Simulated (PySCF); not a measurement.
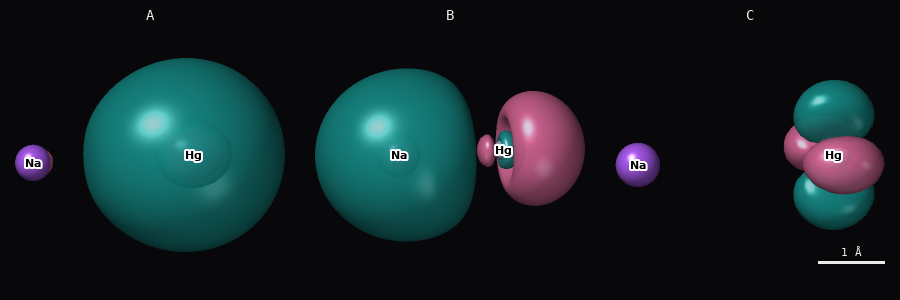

*NaHg (charge +1). Three frontier orbitals, each drawn at the value that holds 80 % of its norm (teal and pink are the two phases), in no order; of a degenerate pair one member is drawn.*

Core potentials replace the inner electrons of Hg.

Method: PBE0/def2-SVP, non-relativistic Hamiltonian with scalar-relativistic core potentials where named, at a bond length of 3.097 Å (PySCF 2.14.0).

Question: Name the orbitals and rank them from lowest to highest energy.

Answer: Orbital C: δ, occupied, −16.44 eV; almost wholly on Hg.
Orbital A: σ, occupied, −12.34 eV; mainly on Hg (95 %).
Orbital B: σ, empty, −6.27 eV; mainly on Na (75 %).
